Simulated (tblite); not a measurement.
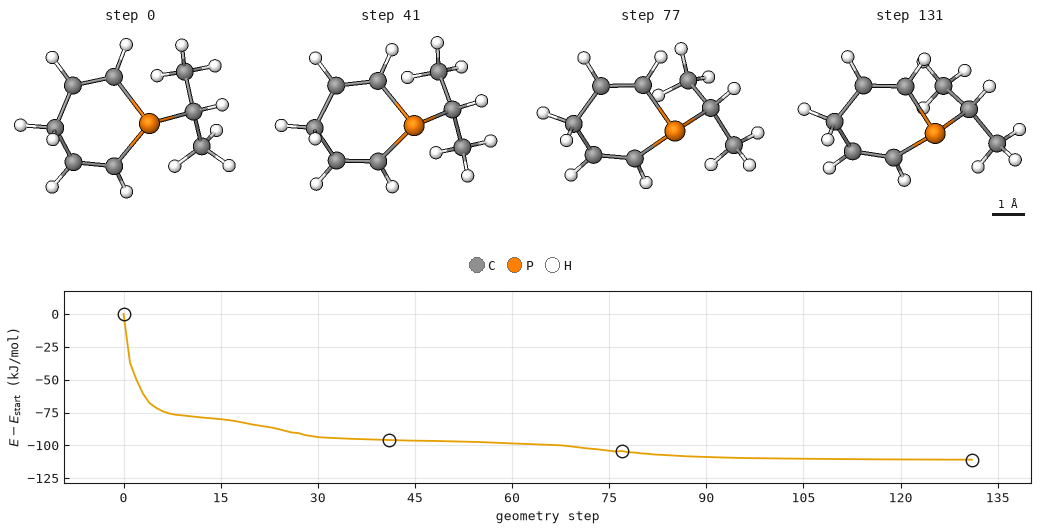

Frames of a relaxation of C₈H₁₃P, marked on the history of the run. Style: ball-and-stick. Shown at a tilt.

Method: GFN2-xTB geometry optimisation, gas phase in tblite. 

Describe the path.

Answer. The atom that moves furthest after the best rigid fit is an H atom (1.45 Å). Largest moves by element: H 1.45 Å, C 0.88 Å, P 0.38 Å. Near-neighbour distances that change, for instance: C–P 1.871 → 1.812 Å, C–C 1.453 → 1.498 Å, C–H 1.138 → 1.094 Å, C–P 1.849 → 1.811 Å. Among the angles between lasting bonds that change: C–P–C 109.4° → 98.7°, C–P–C 111.0° → 100.4°, P–C–C 114.3° → 123.5°. Groups turn about C–P by about 50°, C–C by about 35°. The energy falls by 110.9 kJ/mol in 131 geometry steps. From step 0 to 41: an H atom moves most (0.79 Å), energy −95.9 kJ/mol. From step 41 to 77: an H atom moves most (0.83 Å), energy −8.43 kJ/mol. From step 77 to 131: an H atom moves most (0.68 Å), energy −6.54 kJ/mol.

Run time: the GFN2-xTB geometry optimisation behind this (22 atoms in its input) took 1.2 s of wall time on one thread of Arm Neoverse V1, with a peak memory of 0.18 GiB. The host was shared with other jobs, which can slow a run.
